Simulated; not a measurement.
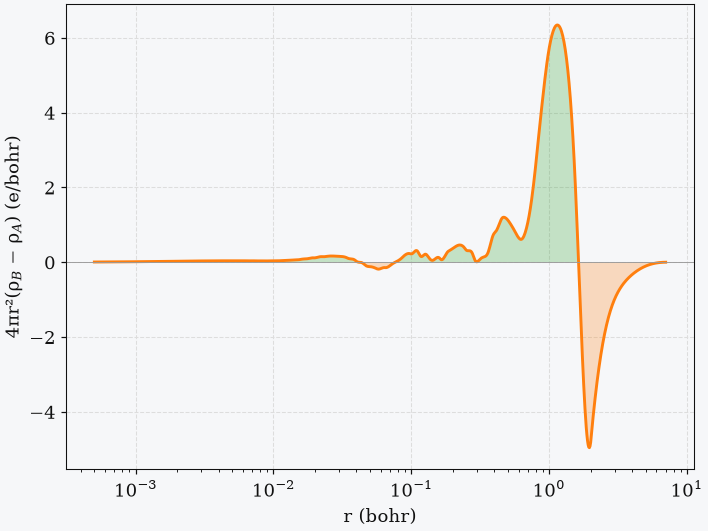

The Fm⁺ ion in [Rn] 5f12 7s1 (high spin) was computed in two surroundings: the hard spherical wall at 2 bohr; the hard spherical wall at 7 bohr. Level of theory: scalar-relativistic Kohn-Sham, LDA (Slater exchange, Perdew-Wang correlation), spin-polarised, spherical densities, point nucleus. Computed with the in-house radial solver.

The plot shows the radial density of run B less that of run A; on the logarithmic r axis, areas aren't charges.

Which run is A and which is B? Where does the charge move?

A is the hard spherical wall at 7 bohr; B is the hard spherical wall at 2 bohr. B holds 4.4 electrons more than A where the difference is positive (most at r = 1.2 bohr) and 4.4 electrons fewer where it is negative (most at r = 2.0 bohr), with no net change. The tighter surroundings push the outer density inwards. The energy of B less that of A is 467.2 eV.

Time and hardware: of two timed runs behind this, the shorter needed 0.37 s of wall time and the longer 0.39 s, on one thread (processor not recorded).
